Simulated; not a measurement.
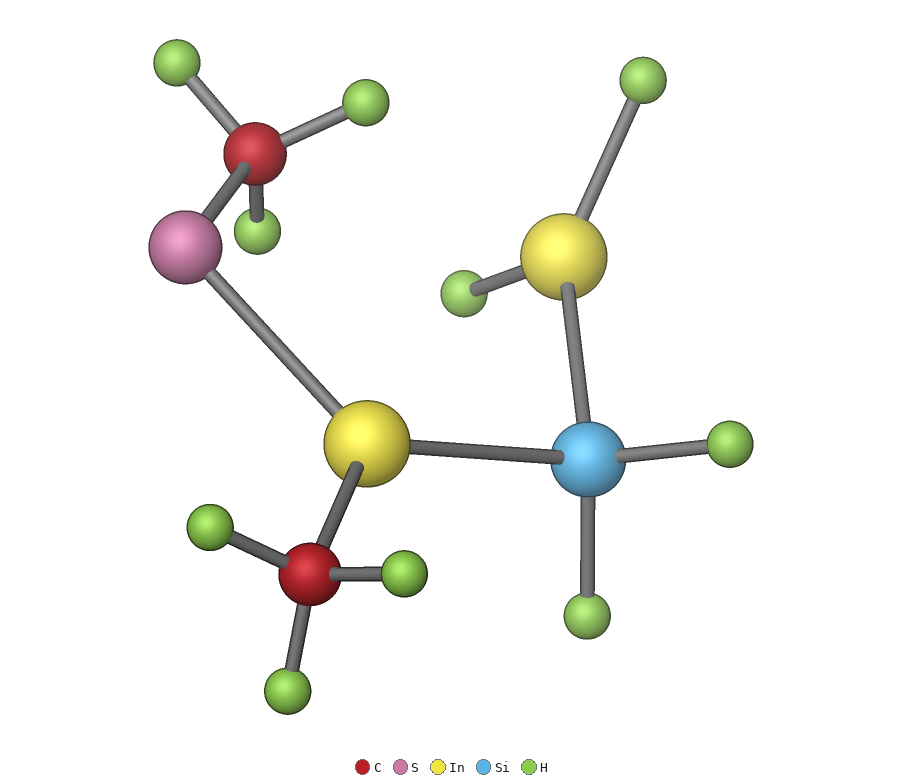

The picture shows the input geometry.

Input file:

```yaml
crystal:
  periodic: [false, false, false]
  atoms:
    - {symbol: C, position_ang: [-0.796772, -0.981269, 2.010641]}
    - {symbol: S, position_ang: [0.583159, -1.818594, 1.181752]}
    - {symbol: In, position_ang: [1.021131, -0.469738, -0.763258]}
    - {symbol: C, position_ang: [2.634756, -1.256328, -1.946429]}
    - {symbol: Si, position_ang: [-0.491361, 1.596241, -1.044127]}
    - {symbol: In, position_ang: [-2.187217, 1.751553, 0.862074]}
    - {symbol: H, position_ang: [-1.690118, -0.965942, 1.380190]}
    - {symbol: H, position_ang: [-0.517631, 0.026695, 2.330077]}
    - {symbol: H, position_ang: [-1.042947, -1.549479, 2.908316]}
    - {symbol: H, position_ang: [3.071032, -2.124961, -1.454017]}
    - {symbol: H, position_ang: [3.401102, -0.492215, -2.083888]}
    - {symbol: H, position_ang: [2.259826, -1.547969, -2.928844]}
    - {symbol: H, position_ang: [0.412663, 2.783041, -1.110652]}
    - {symbol: H, position_ang: [-1.139592, 1.474042, -2.383956]}
    - {symbol: H, position_ang: [-3.721101, 0.966571, 0.731107]}
    - {symbol: H, position_ang: [-1.796912, 2.608341, 2.311004]}
basis:
  gaussian: {orbitals: def2-SVP}
hamiltonian: {xc: {name: r2SCAN}, dispersion: d3bj}
md: {timestep: 1 fs, n_steps: 30, ensemble: nvt_langevin, temperature: 1000, initial_velocities: maxwell_boltzmann, friction: 0.01, seed: 368}
```

It was started with:

```sh
dft run in.yaml --threads 2 --pin off --events-out ev --progress --plain --max-ram 32768MiB --backend cpu
```

Result (its end):

```
mean field -31290.25872594 eV, -1149.8957988793 hartree, gradient 1.0e-5 eV, S^2 0.000000; 1 other end points of the search recorded, 0 dependent functions left out
the calculation of the forces begins
reference -31290.25874570 eV, -1149.8957996053 hartree; 47, 47 occupied and 119, 119 virtual orbitals, 1929 factors
md step    30: t =    30.00 fs  T =   862.3 K  F+E_penalty+E_count = -31290.39832424 eV  E_kin = 1.783409 eV  (33 SCF iters, 3 dispersion substeps)
Total energy: -31290.39834400 eV, -1149.9009297481 hartree
Atom 0 at    -0.901770    -0.933143     1.817130 Å, force     2.432564     0.685782     0.123411 eV/Å
Atom 1 at     0.707650    -1.795770     1.244770 Å, force    -0.901120     0.295250    -0.113402 eV/Å
Atom 2 at     0.991263    -0.515845    -0.815309 Å, force     0.892180    -0.034442    -0.371850 eV/Å
Atom 3 at     2.717730    -1.183982    -2.095334 Å, force    -0.220626     4.236240    -0.854588 eV/Å
Atom 4 at    -0.345011     1.701742    -0.814876 Å, force     0.083853    -0.415861     0.900656 eV/Å
Atom 5 at    -2.312197     1.707294     0.901654 Å, force    -0.522259     0.708193     1.407643 eV/Å
Atom 6 at    -1.547700    -0.764940     0.942315 Å, force    -0.265296    -0.151507     0.311645 eV/Å
Atom 7 at    -0.537001     0.001556     2.336475 Å, force    -0.658211    -0.466003    -0.593080 eV/Å
Atom 8 at    -1.287423    -1.571609     2.591566 Å, force    -0.795482    -0.520372     0.276189 eV/Å
Atom 9 at     2.854214    -2.197357    -1.930372 Å, force     0.316863    -2.570434    -0.429167 eV/Å
Atom 10 at     3.541973    -0.676471    -1.582765 Å, force     0.257591     0.035610     0.738204 eV/Å
Atom 11 at     2.894081    -0.664104    -3.123890 Å, force    -0.963087    -1.600019     1.195784 eV/Å
Atom 12 at     0.678274     2.785874    -0.889340 Å, force     0.069735     0.215443     0.644362 eV/Å
Atom 13 at    -0.696196     1.752289    -2.184527 Å, force    -0.880884    -0.060184    -1.747171 eV/Å
Atom 14 at    -4.066502     1.320159     1.386511 Å, force     1.016442    -0.098641    -0.876296 eV/Å
Atom 15 at    -1.872526     2.534886     2.473948 Å, force     0.137736    -0.259053    -0.612340 eV/Å
Dipole moment:     0.044869    -0.013138    -0.392283 e Å
```

The run converged.

The run behind this (16 atoms in its input) took 3.8 min (wall time) on 2 threads of AMD EPYC 7R13. The host was shared, and the program was a development build.
